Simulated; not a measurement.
# Cu₁₈N: molecular dynamics (part 1 of 2)

Cu₁₈N (slab, 19 atoms in the cell), computed with DFT PBE-D3(BJ), scalar-relativistic, plane waves, PAW, PAW set soft_1, no spin polarisation.

The input holds or restrains some coordinates. It belongs to a series of runs on one base structure; here: dynamics from the last frame of the run before. Figures and captions count atoms from 1; the log counts them from 0 in places.

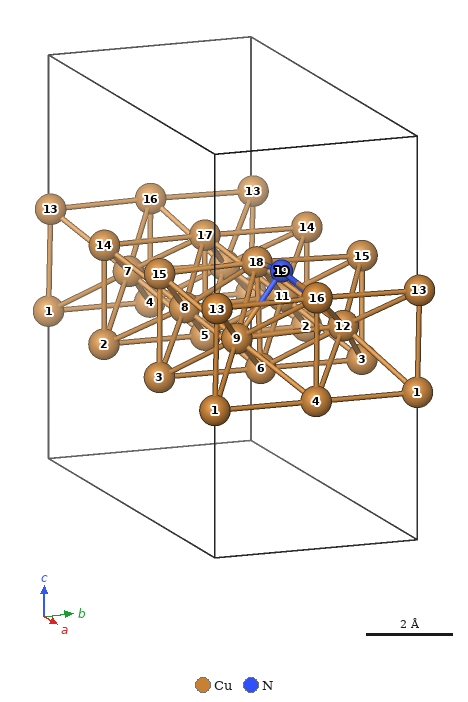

Figure 1. The starting structure (ball-and-stick view of the cell of the calculation, with the vacuum cut short, seen slightly off an axis; atoms are numbered from 1 in the order of the input). An atom can appear more than once, as a periodic image. Near neighbours in the periodic cell (some may lie outside the picture): Cu has 7 Cu at 2.40 to 2.72 Å; Cu has 10 Cu at 2.41 to 2.69 Å; Cu has 10 Cu at 2.44 to 2.67 Å and 1 N at 1.91 to 2.10 Å; Cu has 7 Cu at 2.40 to 2.72 Å and 1 N at 1.80 to 1.93 Å; N has 4 Cu at 1.80 to 2.10 Å.

### Results in brief

| quantity | value |
| --- | --- |
| outcome | finished |
| mean temperature over the second half | 1142 K |
| trajectory | 70 steps, 70 fs |
| ensemble | nvt_langevin |
| temperature in the input | 1800.0 K |
| time step | 1 fs |
| electrons treated | 347 |
| potential energy (free energy of the electrons) (last step) | −119627.9493 eV |
| Fermi energy (last step) | 0.772 eV |
| largest force (length of the vector) (last step), held atoms and coordinates included | 2.327 eV/Å |
| hardware | 4 threads of Arm Neoverse V1, 24 GiB of memory available, shared host |
| wall time | 32 min (CPU time 1.6 h) |
| peak memory | 3 GiB |

The cell holds an odd number of electrons but the run has no spin polarisation. So short a trajectory is not equilibrated. The mean temperature stays far from the 1800 K of the thermostat over the second half: the run isn't equilibrated.

### Input
```yaml
crystal:
  lattice:
    - [10.83, 0.0, 0.0]
    - [0.0, 5.105311, 0.0]
    - [0.0, 0.0, 15.552655]
  atoms:
    - { symbol: Cu, position: [0.0, 0.0, 0.0642977] }
    - { symbol: Cu, position: [0.3333333, 0.0, 0.0642977] }
    - { symbol: Cu, position: [0.6666667, 0.0, 0.0642977] }
    - { symbol: Cu, position: [0.0, 0.5, 0.0642977] }
    - { symbol: Cu, position: [0.3333333, 0.5, 0.0642977] }
    - { symbol: Cu, position: [0.6666667, 0.5, 0.0642977] }
    - { symbol: Cu, position: [0.16704711, 0.25745675, 0.14454568] }
    - { symbol: Cu, position: [0.49916973, 0.26153715, 0.1396089] }
    - { symbol: Cu, position: [0.83105863, 0.24691667, 0.14312297] }
    - { symbol: Cu, position: [0.16785323, 0.73150198, 0.14094494] }
    - { symbol: Cu, position: [0.49424533, 0.75018475, 0.14298029] }
    - { symbol: Cu, position: [0.83528064, 0.76974936, 0.14900398] }
    - { symbol: Cu, position: [0.00683891, 0.00471263, 0.22355621] }
    - { symbol: Cu, position: [0.33939292, -0.00294449, 0.21894693] }
    - { symbol: Cu, position: [0.65029261, 0.01411345, 0.22234273] }
    - { symbol: Cu, position: [0.00602556, 0.49954868, 0.22605311] }
    - { symbol: Cu, position: [0.32713987, 0.50329436, 0.21851424] }
    - { symbol: Cu, position: [0.66467567, 0.48200026, 0.22969078] }
    - { symbol: "N", position: [0.82951138, 0.46945859, 0.24151926] }
basis:
  ecutwfc: 420.0
kpoints:
  mp_grid: { grid: [2, 3, 1] }
hamiltonian:
  xc: pbe
  dispersion: d3bj
  pseudopotentials: { kind: paw, paw: { folder: soft_1 } }
scf:
  occupations: { method: fermi_dirac, width: 0.05 }
  lower_state_search: "off"
md:
  timestep: 1
  n_steps: 70
  ensemble: nvt_langevin
  temperature: 1800.0
  initial_velocities: maxwell_boltzmann
  seed: 800139
  friction: 0.005
  constraints: [{ sites: [0, 1, 2, 3, 4, 5] }]
```

Launched with:
```bash
dft run input.yaml --threads 4 --pin off --max-ram 10240MiB --backend cpu --events-out ev --progress --plain --runs-dir out
```

### Output
```
Warning: md: disabling space-group detection — thermal motion breaks the input geometry's symmetry, so no spatial operation reduces the k-mesh or symmetrises the density; time reversal is kept, so that k and −k are solved as one point where they differ and the mesh holds both, and exact exchange and, on two spinor components, a DFT+U term hold to it where the run has them: on two components no moment then forms, and a state that bears one, which a typed moment (crystal.atoms[].spin; refused beside efield: under a hybrid functional) reaches, can lie lower, under hf by electronvolts; crystal.symmetry.detect: false (a key that needs symmetry detection or time reversal refuses this as the deck is read) with time_reversal: false beside it drops time reversal too
Engine: dft, aarch64-unknown-linux-gnu
Pseudopotentials: kind: paw
Pseudopotential: Cu, paw, valence charge 19, recommended cutoff 420 eV (normal), [file]
Pseudopotential: N, paw, valence charge 5, recommended cutoff 420 eV (normal), [file]
Functional definition: PBE
  parameter kappa = 0.804
  parameter beta = 0.06672455060314922
  exchange = pbe_x(kappa = kappa, mu = beta*pi^2/3)
  correlation = pbe_c(beta = beta)
Crystal: 19 atoms, lattice volume = 859.914 Å³
Basis set: ecut = 420 eV, 16787 PW (Γ), exchange–correlation on 150×72×216 points (8 copies of the dense FFT grid, shifted against one another)
Bands: 209, of which v1, the nominal top of the filled ones, is band 174 counted from 1 (173 counted from 0)
Symmetry: 1 space group operations
k-points: 4 of 6 (time reversal used)
Non-local potential: Cu, projectors of the file, l = 0: 3, l = 1: 2, l = 2: 3, l = 3: 1
Non-local potential: N, projectors of the file, l = 0: 2, l = 1: 2, l = 2: 1
PAW form: soft (Blöchl's): semilocal exchange-correlation on the pseudo side does not see the compensation charge
PAW one-centre angular grid: Cu, 590 points (default); XC on 64 Gauss nodes
PAW one-centre angular grid: N, 110 points (default); XC on 64 Gauss nodes
Initial density: superposition of atomic densities (neutral atoms: chi_scale 0, normalization atom)
Initial wavefunctions: pseudopotential atomic-orbital guess
Functional: x = pbe(κ = 0.804, μ = 0.2195149727645171), c = pbe(β = 0.06672455060314922)
SCF iter   1: F=—  HF=-119646.074771 eV  |F-HF|=—  |Δ(HF+E_count)|=         —  Δρ=1.24e-1  dr2=9.26e1  ethr=3.10e-3  ⟨swp⟩=9.5  Hψ=3967  notcnv=0  defer=22
preconditioner: auto → LDOS  [metal: Δε(μ)=0.031 eV  Ē_g=6.619 eV  σ=0.050 eV  W_gap=0.15  n_scr=180 (ndim 8)  ℏωp=18.0 eV  f_vac=0.652  D(μ)=10.56/eV (n_scr^D=52)  β→1.0]
SCF iter   2: F=—  HF=-119699.252684 eV  |F-HF|=—  |Δ(HF+E_count)|=    5.32e1  Δρ=2.11e-1  dr2=2.11e2  ethr=3.10e-3  ⟨swp⟩=4.0  Hψ=2546  notcnv=0  defer=92  recentre
SCF iter   3: F=—  HF=-119632.232515 eV  |F-HF|=—  |Δ(HF+E_count)|=    6.70e1  Δρ=4.47e-2  dr2=1.47e1  ethr=3.10e-3  ⟨swp⟩=4.0  Hψ=2172  notcnv=0  defer=104
SCF iter   4: F=—  HF=-119630.132289 eV  |F-HF|=—  |Δ(HF+E_count)|=    2.10e0  Δρ=1.90e-2  dr2=1.86e0  ethr=3.10e-3  ⟨swp⟩=2.2  Hψ=1380  notcnv=0  defer=99
SCF iter   5: F=—  HF=-119629.924436 eV  |F-HF|=—  |Δ(HF+E_count)|=   2.08e-1  Δρ=6.39e-3  dr2=3.26e-1  ethr=5.36e-4  ⟨swp⟩=2.0  Hψ=1413  notcnv=0  defer=99
SCF iter   6: F=—  HF=-119629.931470 eV  |F-HF|=—  |Δ(HF+E_count)|=   7.03e-3  Δρ=3.74e-3  dr2=9.64e-2  ethr=9.39e-5  ⟨swp⟩=2.0  Hψ=1211  notcnv=0  defer=99
SCF iter   7: F=—  HF=-119629.930074 eV  |F-HF|=—  |Δ(HF+E_count)|=   1.40e-3  Δρ=1.90e-3  dr2=2.60e-2  ethr=2.78e-5  ⟨swp⟩=2.0  Hψ=1176  notcnv=0  defer=99
SCF iter   8: F=—  HF=-119629.930628 eV  |F-HF|=—  |Δ(HF+E_count)|=   5.55e-4  Δρ=1.01e-3  dr2=8.42e-3  ethr=7.48e-6  ⟨swp⟩=2.0  Hψ=1055  notcnv=0  defer=99
SCF iter   9: F=—  HF=-119629.931278 eV  |F-HF|=—  |Δ(HF+E_count)|=   6.50e-4  Δρ=5.02e-4  dr2=2.12e-3  ethr=2.43e-6  ⟨swp⟩=2.0  Hψ=1139  notcnv=0  defer=99
SCF iter  10: F=—  HF=-119629.931912 eV  |F-HF|=—  |Δ(HF+E_count)|=   6.34e-4  Δρ=2.74e-4  dr2=6.09e-4  ethr=6.12e-7  ⟨swp⟩=2.0  Hψ=1121  notcnv=0  defer=99
SCF iter  11: F=—  HF=-119629.932207 eV  |F-HF|=—  |Δ(HF+E_count)|=   2.95e-4  Δρ=1.25e-4  dr2=1.41e-4  ethr=1.76e-7  ⟨swp⟩=2.0  Hψ=1124  notcnv=0  defer=99
SCF iter  12: F=—  HF=-119629.932319 eV  |F-HF|=—  |Δ(HF+E_count)|=   1.13e-4  Δρ=9.73e-5  dr2=6.97e-5  ethr=4.06e-8  ⟨swp⟩=2.0  Hψ=1141  notcnv=0  defer=99
SCF iter  13: F=—  HF=-119629.932375 eV  |F-HF|=—  |Δ(HF+E_count)|=   5.59e-5  Δρ=3.77e-5  dr2=1.61e-5  ethr=2.01e-8  ⟨swp⟩=2.0  Hψ=1097  notcnv=0  defer=99
SCF iter  14: F=—  HF=-119629.932447 eV  |F-HF|=—  |Δ(HF+E_count)|=   7.22e-5  Δρ=2.43e-5  dr2=5.17e-6  ethr=4.65e-9  ⟨swp⟩=2.0  Hψ=1178  notcnv=0  defer=99
SCF iter  15: F=—  HF=-119629.932453 eV  |F-HF|=—  |Δ(HF+E_count)|=   5.49e-6  Δρ=1.79e-5  dr2=2.35e-6  ethr=1.49e-9  ⟨swp⟩=2.0  Hψ=1137  notcnv=0  defer=99
SCF iter  16: F=—  HF=-119629.932455 eV  |F-HF|=—  |Δ(HF+E_count)|=   2.05e-6  Δρ=9.06e-6  dr2=8.92e-7  ethr=6.78e-10  ⟨swp⟩=2.0  Hψ=1123  notcnv=0  defer=99
SCF iter  17: F=—  HF=-119629.932456 eV  |F-HF|=—  |Δ(HF+E_count)|=   1.12e-6  Δρ=5.17e-6  dr2=2.72e-7  ethr=2.57e-10  ⟨swp⟩=2.0  Hψ=1133  notcnv=0  defer=99
SCF iter  18: F=—  HF=-119629.932457 eV  |F-HF|=—  |Δ(HF+E_count)|=   4.50e-7  Δρ=3.33e-6  dr2=9.37e-8  ethr=7.84e-11  ⟨swp⟩=2.0  Hψ=1118  notcnv=0  defer=99
SCF iter  19: F=—  HF=-119629.932457 eV  |F-HF|=—  |Δ(HF+E_count)|=   1.98e-7  Δρ=1.88e-6  dr2=2.93e-8  ethr=2.70e-11  ⟨swp⟩=2.0  Hψ=1135  notcnv=0  defer=99
SCF iter  20: F=-119629.932457 eV  HF=-119629.932457 eV  |F-HF|=5.25e-8  |Δ(HF+E_count)|=   6.91e-8  Δρ=1.13e-6  dr2=1.17e-8  ethr=5.48e-12  ⟨swp⟩=4.0  Hψ=2604  notcnv=0
SCF 1 converged in 20 iterations: F = -119629.932457 eV  dr2 = 1.17e-8
  greatest PAW one-centre occupation: 1.000 electrons in one spin orbital (limit 2), on the Cu atom at site 12 (counted from 0), in its partial waves of l = 0
md step     0: t =     0.00 fs  T =  1800.0 K  F+E_penalty+E_count = -119629.93245686 eV  E_kin = 3.024684 eV  (20 SCF iters)
Initial density: handed on by an earlier stage of this run
Initial wavefunctions: those handed on with the density
iter 1 solved again at ethr=1.50e-6 eV; its pass at ethr=3.10e-3 eV (dr2=5.21e-3 eV) is discarded
SCF iter   1: F=—  HF=-119629.936714 eV  |F-HF|=—  |Δ(HF+E_count)|=         —  Δρ=9.91e-4  dr2=4.64e-3  ethr=1.50e-6  ⟨swp⟩=5.0  Hψ=4172  notcnv=0
preconditioner: auto → LDOS  [insulator: Δε(μ)=0.188 eV  Ē_g=7.327 eV  σ=0.050 eV  W_gap=0.56  n_scr=180 (ndim 8)  ℏωp=18.0 eV  f_vac=0.656  D(μ)=10.10/eV (n_scr^D=48)  ε∞_Penn≈7.1  β→1.0]
SCF iter   2: F=—  HF=-119629.935843 eV  |F-HF|=—  |Δ(HF+E_count)|=   8.71e-4  Δρ=7.02e-4  dr2=2.87e-3  ethr=1.34e-6  ⟨swp⟩=3.0  Hψ=1606  notcnv=0
SCF iter   3: F=—  HF=-119629.935919 eV  |F-HF|=—  |Δ(HF+E_count)|=   7.64e-5  Δρ=7.48e-4  dr2=2.97e-3  ethr=8.27e-7  ⟨swp⟩=2.0  Hψ=1630  notcnv=0  defer=12
SCF iter   4: F=—  HF=-119629.935490 eV  |F-HF|=—  |Δ(HF+E_count)|=   4.30e-4  Δρ=2.73e-4  dr2=4.32e-4  ethr=8.27e-7  ⟨swp⟩=2.0  Hψ=1172  notcnv=0  defer=12
SCF iter   5: F=—  HF=-119629.935445 eV  |F-HF|=—  |Δ(HF+E_count)|=   4.50e-5  Δρ=1.32e-4  dr2=1.08e-4  ethr=1.24e-7  ⟨swp⟩=2.0  Hψ=1190  notcnv=0  defer=12
SCF iter   6: F=—  HF=-119629.935445 eV  |F-HF|=—  |Δ(HF+E_count)|=   4.94e-7  Δρ=4.82e-5  dr2=2.02e-5  ethr=3.12e-8  ⟨swp⟩=2.0  Hψ=1313  notcnv=0  defer=12
SCF iter   7: F=—  HF=-119629.935585 eV  |F-HF|=—  |Δ(HF+E_count)|=   1.40e-4  Δρ=3.29e-5  dr2=8.46e-6  ethr=5.82e-9  ⟨swp⟩=2.0  Hψ=1202  notcnv=0  defer=12
SCF iter   8: F=—  HF=-119629.935589 eV  |F-HF|=—  |Δ(HF+E_count)|=   3.30e-6  Δρ=1.12e-5  dr2=1.47e-6  ethr=2.44e-9  ⟨swp⟩=2.0  Hψ=1217  notcnv=0  defer=12
[...]
md step     1: t =     1.00 fs  T =  1825.1 K  F+E_penalty+E_count = -119629.93559097 eV  E_kin = 3.066829 eV  (12 SCF iters)
[... from here on the SCF iterations and repeated set-up lines of each step are left out, up to the last step ...]
md step     2: t =     2.00 fs  T =  1780.7 K  F+E_penalty+E_count = -119629.93359968 eV  E_kin = 2.992239 eV  (12 SCF iters)
md step     3: t =     3.00 fs  T =  1807.1 K  F+E_penalty+E_count = -119629.92497183 eV  E_kin = 3.036636 eV  (12 SCF iters)
md step     4: t =     4.00 fs  T =  1782.4 K  F+E_penalty+E_count = -119629.91085584 eV  E_kin = 2.995087 eV  (12 SCF iters)
md step     5: t =     5.00 fs  T =  1783.9 K  F+E_penalty+E_count = -119629.89190806 eV  E_kin = 2.997601 eV  (8 SCF iters)
md step     6: t =     6.00 fs  T =  1825.0 K  F+E_penalty+E_count = -119629.86979403 eV  E_kin = 3.066672 eV  (8 SCF iters)
md step     7: t =     7.00 fs  T =  1896.9 K  F+E_penalty+E_count = -119629.84545783 eV  E_kin = 3.187542 eV  (8 SCF iters)
md step     8: t =     8.00 fs  T =  1861.4 K  F+E_penalty+E_count = -119629.81793549 eV  E_kin = 3.127892 eV  (8 SCF iters)
md step     9: t =     9.00 fs  T =  1871.9 K  F+E_penalty+E_count = -119629.78609983 eV  E_kin = 3.145521 eV  (7 SCF iters)
md step    10: t =    10.00 fs  T =  1755.0 K  F+E_penalty+E_count = -119629.75071233 eV  E_kin = 2.949043 eV  (12 SCF iters)
md step    11: t =    11.00 fs  T =  1768.5 K  F+E_penalty+E_count = -119629.71475883 eV  E_kin = 2.971750 eV  (9 SCF iters)
md step    12: t =    12.00 fs  T =  1776.4 K  F+E_penalty+E_count = -119629.67479230 eV  E_kin = 2.985013 eV  (7 SCF iters)
md step    13: t =    13.00 fs  T =  1759.6 K  F+E_penalty+E_count = -119629.63074217 eV  E_kin = 2.956872 eV  (8 SCF iters)
md step    14: t =    14.00 fs  T =  1774.0 K  F+E_penalty+E_count = -119629.58214106 eV  E_kin = 2.980965 eV  (7 SCF iters)
md step    15: t =    15.00 fs  T =  1777.8 K  F+E_penalty+E_count = -119629.52489001 eV  E_kin = 2.987436 eV  (8 SCF iters)
md step    16: t =    16.00 fs  T =  1703.5 K  F+E_penalty+E_count = -119629.45999761 eV  E_kin = 2.862561 eV  (8 SCF iters)
md step    17: t =    17.00 fs  T =  1733.6 K  F+E_penalty+E_count = -119629.38781906 eV  E_kin = 2.913056 eV  (8 SCF iters)
md step    18: t =    18.00 fs  T =  1779.0 K  F+E_penalty+E_count = -119629.30650637 eV  E_kin = 2.989434 eV  (8 SCF iters)
md step    19: t =    19.00 fs  T =  1771.5 K  F+E_penalty+E_count = -119629.21562302 eV  E_kin = 2.976870 eV  (7 SCF iters)
md step    20: t =    20.00 fs  T =  1769.0 K  F+E_penalty+E_count = -119629.11859306 eV  E_kin = 2.972618 eV  (12 SCF iters)
md step    21: t =    21.00 fs  T =  1684.5 K  F+E_penalty+E_count = -119629.01980099 eV  E_kin = 2.830609 eV  (8 SCF iters)
md step    22: t =    22.00 fs  T =  1608.1 K  F+E_penalty+E_count = -119628.92400020 eV  E_kin = 2.702194 eV  (7 SCF iters)
md step    23: t =    23.00 fs  T =  1477.5 K  F+E_penalty+E_count = -119628.83529631 eV  E_kin = 2.482820 eV  (7 SCF iters)
md step    24: t =    24.00 fs  T =  1427.3 K  F+E_penalty+E_count = -119628.75123347 eV  E_kin = 2.398322 eV  (7 SCF iters)
md step    25: t =    25.00 fs  T =  1334.2 K  F+E_penalty+E_count = -119628.66862854 eV  E_kin = 2.241933 eV  (7 SCF iters)
md step    26: t =    26.00 fs  T =  1315.4 K  F+E_penalty+E_count = -119628.58764808 eV  E_kin = 2.210381 eV  (8 SCF iters)
md step    27: t =    27.00 fs  T =  1290.5 K  F+E_penalty+E_count = -119628.51150211 eV  E_kin = 2.168521 eV  (7 SCF iters)
md step    28: t =    28.00 fs  T =  1263.9 K  F+E_penalty+E_count = -119628.43977251 eV  E_kin = 2.123758 eV  (7 SCF iters)
md step    29: t =    29.00 fs  T =  1297.8 K  F+E_penalty+E_count = -119628.36775663 eV  E_kin = 2.180785 eV  (6 SCF iters)
md step    30: t =    30.00 fs  T =  1257.7 K  F+E_penalty+E_count = -119628.29717245 eV  E_kin = 2.113465 eV  (11 SCF iters)
md step    31: t =    31.00 fs  T =  1313.3 K  F+E_penalty+E_count = -119628.22953315 eV  E_kin = 2.206882 eV  (7 SCF iters)
md step    32: t =    32.00 fs  T =  1320.5 K  F+E_penalty+E_count = -119628.16053353 eV  E_kin = 2.218910 eV  (7 SCF iters)
md step    33: t =    33.00 fs  T =  1374.9 K  F+E_penalty+E_count = -119628.08776537 eV  E_kin = 2.310277 eV  (7 SCF iters)
md step    34: t =    34.00 fs  T =  1328.7 K  F+E_penalty+E_count = -119628.01043709 eV  E_kin = 2.232680 eV  (7 SCF iters)
md step    35: t =    35.00 fs  T =  1207.4 K  F+E_penalty+E_count = -119627.93123751 eV  E_kin = 2.028942 eV  (7 SCF iters)
md step    36: t =    36.00 fs  T =  1177.3 K  F+E_penalty+E_count = -119627.85429533 eV  E_kin = 1.978278 eV  (7 SCF iters)
md step    37: t =    37.00 fs  T =  1155.3 K  F+E_penalty+E_count = -119627.77932048 eV  E_kin = 1.941322 eV  (7 SCF iters)
md step    38: t =    38.00 fs  T =  1185.8 K  F+E_penalty+E_count = -119627.70533049 eV  E_kin = 1.992520 eV  (8 SCF iters)
md step    39: t =    39.00 fs  T =  1217.5 K  F+E_penalty+E_count = -119627.63295727 eV  E_kin = 2.045793 eV  (7 SCF iters)
md step    40: t =    40.00 fs  T =  1186.1 K  F+E_penalty+E_count = -119627.56429785 eV  E_kin = 1.993138 eV  (11 SCF iters)
md step    41: t =    41.00 fs  T =  1162.7 K  F+E_penalty+E_count = -119627.50135997 eV  E_kin = 1.953809 eV  (7 SCF iters)
md step    42: t =    42.00 fs  T =  1102.5 K  F+E_penalty+E_count = -119627.44464917 eV  E_kin = 1.852580 eV  (7 SCF iters)
md step    43: t =    43.00 fs  T =  1039.9 K  F+E_penalty+E_count = -119627.39695836 eV  E_kin = 1.747367 eV  (8 SCF iters)
md step    44: t =    44.00 fs  T =   990.9 K  F+E_penalty+E_count = -119627.35964786 eV  E_kin = 1.665124 eV  (7 SCF iters)
md step    45: t =    45.00 fs  T =   961.0 K  F+E_penalty+E_count = -119627.33327778 eV  E_kin = 1.614815 eV  (7 SCF iters)
md step    46: t =    46.00 fs  T =   911.2 K  F+E_penalty+E_count = -119627.31757380 eV  E_kin = 1.531085 eV  (7 SCF iters)
md step    47: t =    47.00 fs  T =   839.3 K  F+E_penalty+E_count = -119627.31050539 eV  E_kin = 1.410385 eV  (7 SCF iters)
md step    48: t =    48.00 fs  T =   810.0 K  F+E_penalty+E_count = -119627.30950041 eV  E_kin = 1.361025 eV  (7 SCF iters)
md step    49: t =    49.00 fs  T =   896.0 K  F+E_penalty+E_count = -119627.31481973 eV  E_kin = 1.505557 eV  (7 SCF iters)
md step    50: t =    50.00 fs  T =   935.1 K  F+E_penalty+E_count = -119627.32740623 eV  E_kin = 1.571395 eV  (10 SCF iters)
md step    51: t =    51.00 fs  T =   951.3 K  F+E_penalty+E_count = -119627.34558211 eV  E_kin = 1.598545 eV  (6 SCF iters)
md step    52: t =    52.00 fs  T =   979.3 K  F+E_penalty+E_count = -119627.37071903 eV  E_kin = 1.645525 eV  (7 SCF iters)
md step    53: t =    53.00 fs  T =   975.9 K  F+E_penalty+E_count = -119627.40062095 eV  E_kin = 1.639949 eV  (6 SCF iters)
md step    54: t =    54.00 fs  T =   994.6 K  F+E_penalty+E_count = -119627.43557467 eV  E_kin = 1.671240 eV  (7 SCF iters)
md step    55: t =    55.00 fs  T =  1047.5 K  F+E_penalty+E_count = -119627.47474230 eV  E_kin = 1.760138 eV  (6 SCF iters)
md step    56: t =    56.00 fs  T =  1133.0 K  F+E_penalty+E_count = -119627.51681710 eV  E_kin = 1.903841 eV  (7 SCF iters)
md step    57: t =    57.00 fs  T =  1168.3 K  F+E_penalty+E_count = -119627.56159506 eV  E_kin = 1.963191 eV  (6 SCF iters)
md step    58: t =    58.00 fs  T =  1186.5 K  F+E_penalty+E_count = -119627.60702266 eV  E_kin = 1.993834 eV  (7 SCF iters)
md step    59: t =    59.00 fs  T =  1244.6 K  F+E_penalty+E_count = -119627.65234508 eV  E_kin = 2.091474 eV  (7 SCF iters)
md step    60: t =    60.00 fs  T =  1178.3 K  F+E_penalty+E_count = -119627.69504920 eV  E_kin = 1.979992 eV  (10 SCF iters)
md step    61: t =    61.00 fs  T =  1238.7 K  F+E_penalty+E_count = -119627.73539435 eV  E_kin = 2.081469 eV  (7 SCF iters)
md step    62: t =    62.00 fs  T =  1307.3 K  F+E_penalty+E_count = -119627.77358682 eV  E_kin = 2.196794 eV  (6 SCF iters)
md step    63: t =    63.00 fs  T =  1382.3 K  F+E_penalty+E_count = -119627.80853635 eV  E_kin = 2.322779 eV  (7 SCF iters)
md step    64: t =    64.00 fs  T =  1326.4 K  F+E_penalty+E_count = -119627.84022732 eV  E_kin = 2.228852 eV  (7 SCF iters)
md step    65: t =    65.00 fs  T =  1340.0 K  F+E_penalty+E_count = -119627.86682175 eV  E_kin = 2.251750 eV  (7 SCF iters)
md step    66: t =    66.00 fs  T =  1392.9 K  F+E_penalty+E_count = -119627.88717405 eV  E_kin = 2.340654 eV  (6 SCF iters)
md step    67: t =    67.00 fs  T =  1376.7 K  F+E_penalty+E_count = -119627.90536179 eV  E_kin = 2.313462 eV  (7 SCF iters)
md step    68: t =    68.00 fs  T =  1338.2 K  F+E_penalty+E_count = -119627.92275376 eV  E_kin = 2.248757 eV  (6 SCF iters)
md step    69: t =    69.00 fs  T =  1396.7 K  F+E_penalty+E_count = -119627.93783008 eV  E_kin = 2.346938 eV  (7 SCF iters)
[...]
iter 1 solved again at ethr=6.03e-7 eV; its pass at ethr=3.10e-3 eV (dr2=2.09e-3 eV) is discarded
SCF iter   1: F=—  HF=-119627.949705 eV  |F-HF|=—  |Δ(HF+E_count)|=         —  Δρ=6.84e-4  dr2=1.87e-3  ethr=6.03e-7  ⟨swp⟩=2.8  Hψ=4157  notcnv=0
preconditioner: auto → LDOS  [metal: Δε(μ)=0.042 eV  Ē_g=7.195 eV  σ=0.050 eV  W_gap=0.20  n_scr=180 (ndim 8)  ℏωp=18.0 eV  f_vac=0.648  D(μ)=7.72/eV (n_scr^D=24)  β→1.0]
SCF iter   2: F=—  HF=-119627.949732 eV  |F-HF|=—  |Δ(HF+E_count)|=   2.67e-5  Δρ=7.63e-4  dr2=3.10e-3  ethr=5.40e-7  ⟨swp⟩=2.2  Hψ=1641  notcnv=0
SCF iter   3: F=—  HF=-119627.949462 eV  |F-HF|=—  |Δ(HF+E_count)|=   2.70e-4  Δρ=5.37e-4  dr2=1.50e-3  ethr=5.40e-7  ⟨swp⟩=2.2  Hψ=1641  notcnv=0
SCF iter   4: F=—  HF=-119627.949218 eV  |F-HF|=—  |Δ(HF+E_count)|=   2.43e-4  Δρ=1.69e-4  dr2=1.49e-4  ethr=4.31e-7  ⟨swp⟩=2.0  Hψ=1320  notcnv=0
SCF iter   5: F=—  HF=-119627.949184 eV  |F-HF|=—  |Δ(HF+E_count)|=   3.41e-5  Δρ=4.60e-5  dr2=1.12e-5  ethr=4.31e-8  ⟨swp⟩=2.0  Hψ=1414  notcnv=0
SCF iter   6: F=—  HF=-119627.949339 eV  |F-HF|=—  |Δ(HF+E_count)|=   1.55e-4  Δρ=1.16e-5  dr2=1.08e-6  ethr=3.22e-9  ⟨swp⟩=2.0  Hψ=1490  notcnv=0
SCF iter   7: F=—  HF=-119627.949341 eV  |F-HF|=—  |Δ(HF+E_count)|=   2.09e-6  Δρ=8.66e-6  dr2=5.14e-7  ethr=3.10e-10  ⟨swp⟩=2.0  Hψ=1438  notcnv=0
SCF iter   8: F=—  HF=-119627.949342 eV  |F-HF|=—  |Δ(HF+E_count)|=   5.82e-7  Δρ=2.91e-6  dr2=6.86e-8  ethr=1.48e-10  ⟨swp⟩=2.0  Hψ=1166  notcnv=0
SCF iter   9: F=-119627.949342 eV  HF=-119627.949342 eV  |F-HF|=9.53e-8  |Δ(HF+E_count)|=   2.86e-7  Δρ=1.48e-6  dr2=1.64e-8  ethr=5.48e-12  ⟨swp⟩=4.0  Hψ=2646  notcnv=0
SCF 71 converged in 9 iterations: F = -119627.949342 eV  dr2 = 1.64e-8
md step    70: t =    70.00 fs  T =  1359.8 K  F+E_penalty+E_count = -119627.94934196 eV  E_kin = 2.285037 eV  (9 SCF iters)
```
